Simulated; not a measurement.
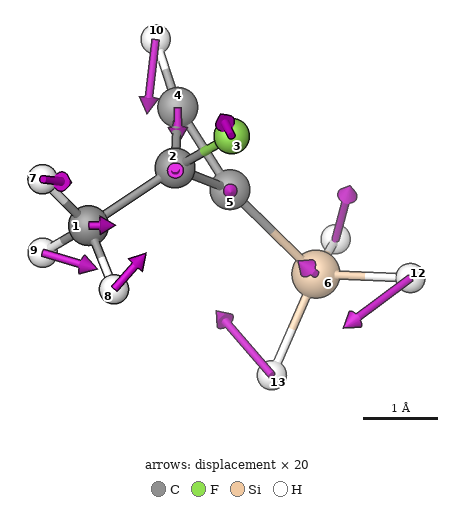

This is a relaxation of C4H7FSi. The starting structure is drawn; purple arrows show the displacements, 20 times their true length. The two geometries are superimposed by the best rigid fit.

A ball-and-stick model, seen from a free direction.

The start comes from PBE-D4/def2-SVP.

These are results of RKS PBE0-D4/def2-TZVP, not measurements. Set-up: force threshold 0.005 eV/Å; at most 150 steps.

Q: Which element moves most?

A: Hydrogen: up to 0.071 Å, against 0.028 Å for fluorine.

Q: What happened in the run?

A: The energy falls by 6.02 kJ/mol in 9 geometry steps. The largest force component goes from 1.1 to 0.0042 eV/Å. The largest move after the best rigid fit is that of an H atom, 0.071 Å. By element the largest moves are H 0.071 Å, F 0.028 Å, C 0.026 Å, Si 0.021 Å. Near-neighbour distances that change, for instance: C–C 1.503 → 1.483 Å, C–C 1.330 → 1.310 Å, C–C 1.468 → 1.448 Å, H–Si 1.504 → 1.484 Å.

Cost: the PBE0-D4/def2-TZVP relaxation behind this (13 atoms in its input) needed 48 s of wall time on 4 threads of Intel Xeon at 2.6 GHz. The command was `dft run in.yaml --threads 4 --pin off --events-out ev --progress --plain --max-ram 10444MiB`. The host was shared with other jobs. The program was a development build.
